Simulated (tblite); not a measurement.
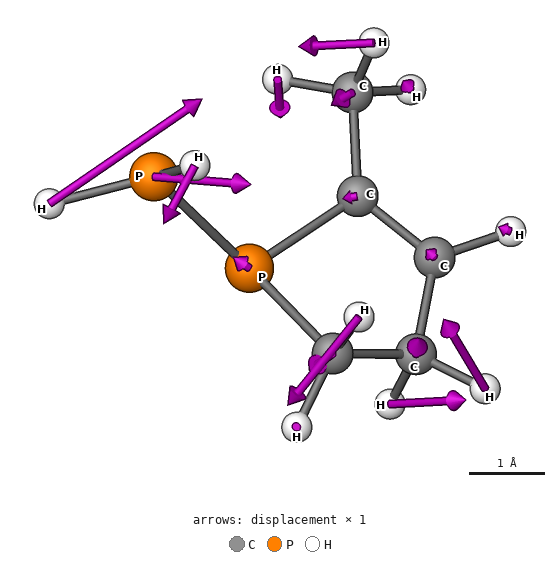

A relaxation of C₅H₁₀P₂. The starting structure is drawn; purple arrows show the displacements, at their true length. The two geometries are superimposed by the best rigid fit.

A ball-and-stick model, seen at a tilt.

Level of theory: GFN2-xTB geometry optimisation, gas phase (tblite). 

### What happened in the run?

After 146 geometry steps the energy has fallen by 41.2 kcal/mol. The largest move after the best rigid fit is that of an H atom, 2.52 Å. Largest moves by element: H 2.52 Å, P 1.54 Å, C 0.68 Å. Some distances before and after: H–P 1.461 → 1.395 Å, C–C 1.433 → 1.496 Å, C–H 1.150 → 1.092 Å, C–H 1.124 → 1.080 Å. Among the angles between lasting bonds that change: P–P–H 114.7° → 92.3°, H–P–H 113.9° → 91.7°, P–P–H 112.1° → 92.7°. Among other motions, torsion angles change about C–C by about 75°, C–C by about 55°, C–P by about 45°.
